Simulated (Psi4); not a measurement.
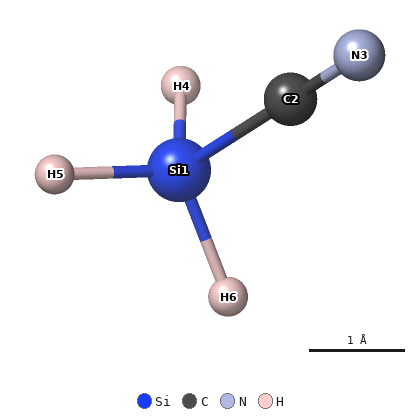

*The structure as given in the input (ball-and-stick view, seen at a tilt; atoms are numbered from 1 in the order of the input).*

**CH3NSi (charge +1): single-point calculation (part 1 of 2)**

- system: CH3NSi (Si(CN)H3), charge +1, multiplicity 2
- method: MP3/def2-TZVP, UHF (Psi4 1.11)

The geometry is that of the parent species in another charge or spin state. The geometry comes from this level: GFN2-xTB.

**The input (job.dat)**
```
memory 1.6 GB

molecule m {
  1 2
  Si    -0.01116828     0.01003445    -1.14861333
  C      0.01375721    -0.01848152     2.37676524
  N      0.04493769    -0.03987322     4.54063393
  H      2.63618684     0.03110489    -1.93687479
  H     -1.35260927     2.30302813    -1.89719054
  H     -1.33110418    -2.28581272    -1.93470161
  units au
  symmetry c1
  no_reorient
  no_com
}

set {
  reference       uhf
  puream          true
  e_convergence   1e-09
  d_convergence   1e-08
  scf_type        pk
  num_frozen_docc 7
  maxiter         200
  mp_type         conv
}

energy_value, wavefunction = energy("mp3/def2-TZVP", return_wfn=True)
```

Machine: 1 thread of AMD EPYC (Zen 3), 16 GiB of memory available, shared host.

Launched with:
```bash
psi4 -n 1 job.dat job.out
```

**Output**
```
Psi4 1.11 release

   => Loading Basis Set <=

    Name: DEF2-TZVP
    Role: ORBITAL
    Keyword: BASIS

         ---------------------------------------------------------
                                   SCF
                              UHF Reference
                        1 Threads,   1525 MiB Core
         ---------------------------------------------------------

  ==> Geometry <==

    Molecular point group: c1
    Full point group: C1

    Geometry (in Bohr), charge = 1, multiplicity = 2:

       Center              X                  Y                   Z               Mass
    ------------   -----------------  -----------------  -----------------  -----------------
         SI          -0.011168280000     0.010034450000    -1.148613330000    27.976926534650
         C            0.013757210000    -0.018481520000     2.376765240000    12.000000000000
         N            0.044937690000    -0.039873220000     4.540633930000    14.003074004430
         H            2.636186840000     0.031104890000    -1.936874790000     1.007825032230
         H           -1.352609270000     2.303028130000    -1.897190540000     1.007825032230
         H           -1.331104180000    -2.285812720000    -1.934701610000     1.007825032230

  Running in c1 symmetry.

  Rotational constants: A =      2.83346  B =      0.14497  C =      0.14496 [cm^-1]
  Rotational constants: A =  84945.08091  B =   4346.08339  C =   4345.77958 [MHz]
  Nuclear repulsion =   82.887838079692969

  Charge       = 1
  Multiplicity = 2
  Electrons    = 29
  Nalpha       = 15
  Nbeta        = 14

  ==> Algorithm <==

  SCF Algorithm Type is PK.
  DIIS enabled.
  MOM disabled.
  Fractional occupation disabled.
  Guess Type is SAD.
  Energy threshold   = 1.00e-09
  Density threshold  = 1.00e-08
  Integral threshold = 1.00e-12

  ==> Primary Basis <==

  Basis Set: DEF2-TZVP
    Blend: DEF2-TZVP
    Number of shells: 47
    Number of basis functions: 117
    Number of Cartesian functions: 132
    Spherical Harmonics?: true
    Max angular momentum: 3

  ==> Integral Setup <==

  Using in-core PK algorithm.
   Calculation information:
      Number of atoms:                   6
      Number of AO shells:              47
      Number of primitives:             85
      Number of atomic orbitals:       132
      Number of basis functions:       117

      Integral cutoff                 1.00e-12
      Number of threads:                 1

  Performing in-core PK
  Using 47658312 doubles for integral storage.
  We computed 579481 shell quartets total.
  Whereas there are 636756 unique shell quartets.

  ==> DiskJK: Disk-Based J/K Matrices <==

    J tasked:                  Yes
    K tasked:                  Yes
    wK tasked:                  No
    Memory [MiB]:             1144
    Schwarz Cutoff:          1E-12

  Minimum eigenvalue in the overlap matrix is 5.0029071487E-04.
  Reciprocal condition number of the overlap matrix is 8.7899282795E-05.
    Using symmetric orthogonalization.

  ==> Pre-Iterations <==

  SCF Guess: Superposition of Atomic Densities via on-the-fly atomic UHF (no occupation information).

   -------------------------
    Irrep   Nso     Nmo
   -------------------------
     A        117     117
   -------------------------
    Total     117     117
   -------------------------

  ==> Iterations <==

                        Total Energy        Delta E     RMS |[F,P]|

   @UHF iter SAD:  -381.95885941034129   -3.81959e+02   0.00000e+00
   @UHF iter   1:  -382.44286921168947   -4.84010e-01   3.46481e-03 ADIIS/DIIS
   @UHF iter   2:  -382.51651834036039   -7.36491e-02   3.10495e-03 ADIIS/DIIS
   @UHF iter   3:  -382.57936603791609   -6.28477e-02   5.74081e-04 ADIIS/DIIS
   @UHF iter   4:  -382.59083944272675   -1.14734e-02   4.23248e-04 ADIIS/DIIS
   @UHF iter   5:  -382.60151556325002   -1.06761e-02   4.24969e-04 ADIIS/DIIS
   @UHF iter   6:  -382.60468734768915   -3.17178e-03   4.13664e-04 ADIIS/DIIS
   @UHF iter   7:  -382.61657139246529   -1.18840e-02   3.63081e-04 ADIIS/DIIS
   @UHF iter   8:  -382.62784205318309   -1.12707e-02   1.64014e-04 ADIIS/DIIS
   @UHF iter   9:  -382.62797006271580   -1.28010e-04   5.83408e-05 DIIS
[... 123 lines of further cycles ...]
   @UHF iter 133:  -382.62816883284887    1.04559e-08   4.69507e-07 DIIS
   @UHF iter 134:  -382.62816881064816    2.22007e-08   9.48907e-07 DIIS
   @UHF iter 135:  -382.62816881441665   -3.76849e-09   7.09134e-07 DIIS
   @UHF iter 136:  -382.62816882020843   -5.79178e-09   6.67941e-08 DIIS
   @UHF iter 137:  -382.62816881456672    5.64171e-09   2.58909e-07 DIIS
   @UHF iter 138:  -382.62816881331992    1.24680e-09   5.79246e-09 DIIS
   @UHF iter 139:  -382.62816881146097    1.85895e-09   1.64445e-07 DIIS
   @UHF iter 140:  -382.62816881155317   -9.22000e-11   3.45563e-08 DIIS
   @UHF iter 141:  -382.62816881155288    2.84217e-13   2.38527e-08 DIIS
   @UHF iter 142:  -382.62816881155834   -5.45697e-12   5.53668e-09 DIIS
  Energy and wave function converged.

  ==> Post-Iterations <==

   @Spin Contamination Metric:   8.126032329E-03
   @S^2 Expected:                7.500000000E-01
   @S^2 Observed:                7.581260323E-01
   @S   Expected:                5.000000000E-01
   @S   Observed:                5.000000000E-01

    Orbital Energies [Eh]
    ---------------------

    Alpha Occupied:

       1A    -69.027034     2A    -15.962755     3A    -11.643800
       4A     -6.379305     5A     -4.486449     6A     -4.484432
       7A     -4.484259     8A     -1.648286     9A     -1.087233
      10A     -0.934884    11A     -0.913023    12A     -0.857791
      13A     -0.841529    14A     -0.724460    15A     -0.717067

    Alpha Virtual:

      16A     -0.177910    17A     -0.149368    18A     -0.075605
      19A     -0.044793    20A     -0.019576    21A     -0.015796
      22A      0.017391    23A      0.080122    24A      0.085089
      25A      0.120567    26A      0.133237    27A      0.143103
      28A      0.194383    29A      0.227140    30A      0.238751
      31A      0.253695    32A      0.255286    33A      0.257501
      34A      0.302232    35A      0.373877    36A      0.385349
      37A      0.387575    38A      0.433477    39A      0.435951
      40A      0.466011    41A      0.561015    42A      0.616057
      43A      0.619160    44A      0.751966    45A      0.820593
      46A      0.834075    47A      0.874908    48A      0.985020
      49A      0.987139    50A      1.033691    51A      1.039301
      52A      1.048119    53A      1.064647    54A      1.066483
      55A      1.124649    56A      1.170363    57A      1.191334
      58A      1.192248    59A      1.222810    60A      1.304407
      61A      1.323423    62A      1.353638    63A      1.361938
      64A      1.377537    65A      1.452677    66A      1.473054
      67A      1.711982    68A      1.721824    69A      1.741870
      70A      1.891121    71A      1.896246    72A      1.898202
      73A      2.003947    74A      2.035730    75A      2.040417
      76A      2.159709    77A      2.209849    78A      2.314598
      79A      2.403943    80A      2.419983    81A      2.473558
      82A      2.512021    83A      2.539035    84A      2.605100
      85A      2.634603    86A      2.725553    87A      2.814897
      88A      2.815279    89A      2.874171    90A      2.884398
      91A      2.969294    92A      2.976918    93A      3.088999
      94A      3.105751    95A      3.237709    96A      3.395046
      97A      3.424288    98A      3.470924    99A      3.961164
     100A      3.961603   101A      4.234303   102A      4.503716
     103A      4.504020   104A      4.647009   105A      4.648036
     106A      5.007075   107A      5.041235   108A      5.523077
     109A      5.527945   110A      5.563952   111A      5.933712
     112A      6.533710   113A      6.534821   114A      6.895215
     115A     11.679722   116A     23.238673   117A     32.940417

    Beta Occupied:

       1A    -69.027281     2A    -15.943863     3A    -11.637867
       4A     -6.379641     5A     -4.487084     6A     -4.484704
       7A     -4.484481     8A     -1.543145     9A     -1.075806
      10A     -0.903315    11A     -0.832926    12A     -0.831899
      13A     -0.721299    14A     -0.713230

    Beta Virtual:

      15A     -0.355295    16A     -0.140003    17A     -0.082199
      18A     -0.075098    19A     -0.039000    20A     -0.015314
      21A     -0.001255    22A      0.019787    23A      0.085099
      24A      0.085202    25A      0.132350    26A      0.146565
      27A      0.151528    28A      0.197916    29A      0.241830
      30A      0.253259    31A      0.256382    32A      0.259348
      33A      0.262275    34A      0.308416    35A      0.385924
      36A      0.393040    37A      0.409512    38A      0.449122
      39A      0.450979    40A      0.472146    41A      0.568840
      42A      0.639973    43A      0.640195    44A      0.766388
      45A      0.839781    46A      0.846590    47A      0.875811
      48A      0.997182    49A      0.997515    50A      1.043052
      51A      1.049868    52A      1.050118    53A      1.066488
      54A      1.068212    55A      1.128649    56A      1.178132
      57A      1.217588    58A      1.218839    59A      1.229304
      60A      1.324549    61A      1.328055    62A      1.362182
      63A      1.366823    64A      1.384208    65A      1.475736
      66A      1.480032    67A      1.717717    68A      1.745922
      69A      1.753651    70A      1.896191    71A      1.898914
      72A      1.900106    73A      2.008473    74A      2.039291
      75A      2.041932    76A      2.161171    77A      2.220629
      78A      2.324810    79A      2.423861    80A      2.424583
      81A      2.479808    82A      2.550534    83A      2.556334
      84A      2.622825    85A      2.649707    86A      2.727395
      87A      2.837998    88A      2.838676    89A      2.887743
      90A      2.889205    91A      2.989130    92A      2.989536
      93A      3.108825    94A      3.110463    95A      3.251104
      96A      3.421487    97A      3.427265    98A      3.482842
      99A      3.998079   100A      3.998491   101A      4.250653
     102A      4.549075   103A      4.549300   104A      4.680211
     105A      4.680327   106A      5.045314   107A      5.050135
     108A      5.537332   109A      5.558584   110A      5.570115
     111A      5.943755   112A      6.533774   113A      6.534704
     114A      6.895201   115A     11.679541   116A     23.242583
     117A     32.951746

    Final Occupation by Irrep:
              A
    DOCC [    14 ]
    SOCC [     1 ]
    NA   [    15 ]
    NB   [    14 ]

  @UHF Final Energy:  -382.62816881155834

   => Energetics <=

    Nuclear Repulsion Energy =             82.8878380796929690
    One-Electron Energy =                -683.7731645109889769
    Two-Electron Energy =                 218.2571576197377112
    Total Energy =                       -382.6281688115582824
```

Run time: the Psi4 run behind this (6 atoms in its input) took 64 s of wall time on one thread of AMD EPYC 7R43 (Zen 3). The machine was shared, so the time is rough.
